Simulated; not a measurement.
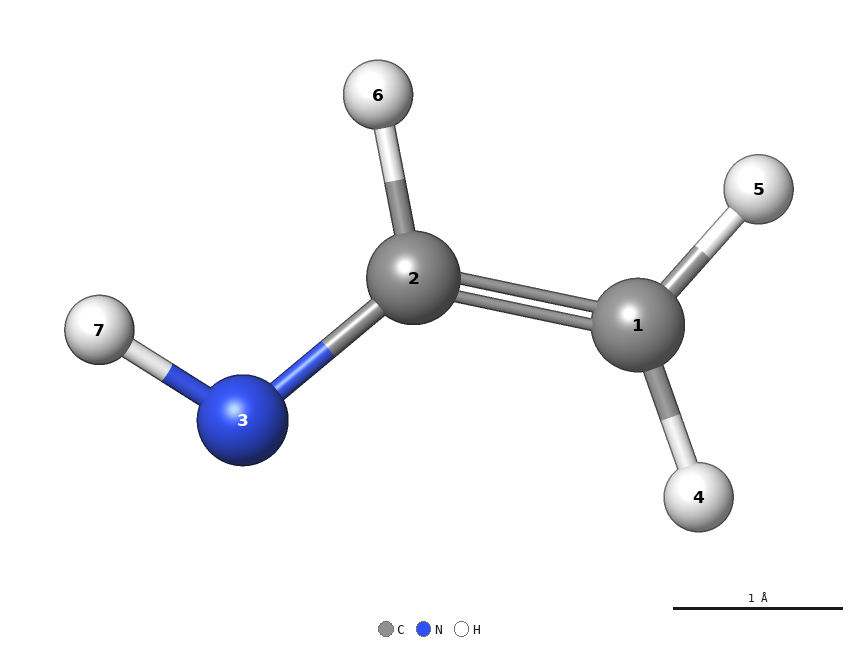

Orthographic view with a scale bar. State: charge −1, singlet. The geometry was computed by an optimisation with PBE0-D4/def2-TZVPD. No frequency run is at hand to confirm it as a minimum.

Give an XYZ file in the frame of the picture: x to the right, y up, z towards the viewer, origin at the mean of the atomic positions.

```xyz
7
C2H4N
C    1.05  -0.12  -0.17
C   -0.28   0.16   0.05
N   -1.30  -0.69   0.20
H    1.41  -1.14  -0.23
H    1.77   0.69  -0.27
H   -0.49   1.25   0.09
H   -2.15  -0.15   0.33
```

The PBE0-D4/def2-TZVPD relaxation behind this (7 atoms in its input) took 11 s (wall time) on 2 threads of Arm Neoverse V1. The host was shared, and the program was a development build.
